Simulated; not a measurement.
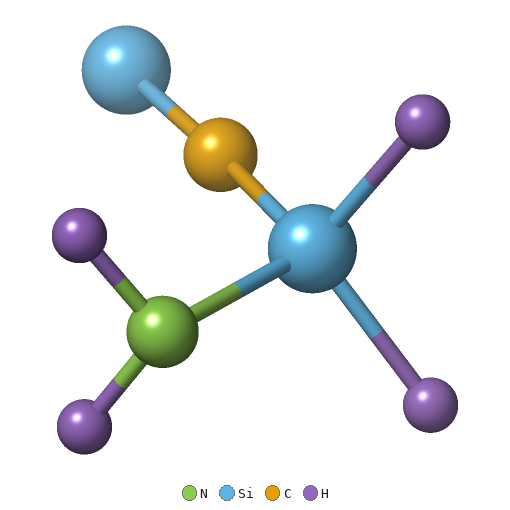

Ball-and-stick drawing of a structure. Every bond is drawn as one stick, whatever its order.

The species has charge −1 and is a spin singlet. Computed geometry: PBE0-D4/def2-TZVPD optimisation. No frequency run is at hand to confirm it as a minimum.

What is the molecular formula?

CH₄NSi₂⁻, 8 atoms: 1 carbon, 4 hydrogen, 1 nitrogen and 2 silicon.

What is the point group of this geometry?

Cs.

How many sets of symmetry-equivalent atoms are there?

6: 1 N, 1 Si, 1 C, 1 Si, 2 H, 2 H.

How many bonds of each kind are drawn?

2 C–Si, 2 N–H, 2 Si–H, 1 N–Si. Sticks follow a distance rule.

Cost: the PBE0-D4/def2-TZVPD run behind this (8 atoms in its input) needed 40 s of wall time on 2 threads of Arm Neoverse V2. The host was shared, so the time is rough. The program was a development build.
